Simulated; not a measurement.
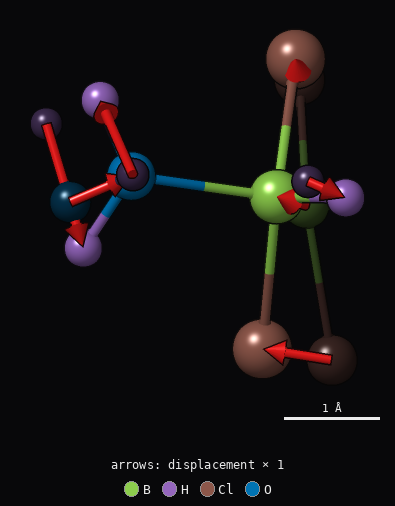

A relaxation of BH₃OCl₂. The starting structure is drawn faded, the final one solid; red arrows show the displacements, at their true length. The two geometries are superimposed by the best rigid fit.

A ball-and-stick model, seen at a tilt.

The run prepares an end point of a later path (reaction) calculation, from a guessed geometry.

Method: RKS PBE0/def2-SVP. Set-up: no spin polarisation; force threshold 0.03 eV/Å; at most 50 steps.

Atoms of which element are displaced furthest, and by how much?

Hydrogen: up to 1.38 Å, against 0.74 Å for chlorine.

What did the optimiser do to the structure, and how much energy did it gain?

Over 24 accepted moves (30 points after the start) the energy falls by 13.0 kcal/mol. The largest force component goes from 0.79 to 0.0042 eV/Å. The line search rejected the trial steps at points 2, 7, 10, 13, 18, 25 of the run. The forces were under the threshold at step 12, but the run went on from there. The largest move after the best rigid fit is that of an H atom, 1.38 Å. By element the largest moves are H 1.38 Å, Cl 0.74 Å, O 0.71 Å, B 0.44 Å. Near-neighbour distances that change, for instance: B–O 2.604 → 1.651 Å, B–Cl 1.737 → 1.829 Å, H–O 0.965 → 0.974 Å, B–H 1.196 → 1.201 Å. New bonds form, among them: B–O (2.60 → 1.65 Å). Among the angles between lasting bonds that change: Cl–B–Cl 120.7° → 114.7°, H–B–Cl 119.9° → 114.8°, H–B–Cl 118.8° → 114.8°.

Run time: the PBE0/def2-SVP relaxation behind this (7 atoms in its input) took 78 s on one thread of Arm Neoverse V2, with a peak memory of 0.15 GiB. The command was `dft run input.yaml --threads 1 --pin off --max-ram 2048MiB --backend cpu --events-out ev --progress --plain --runs-dir out`. The host was shared with other jobs. The program was a development build.
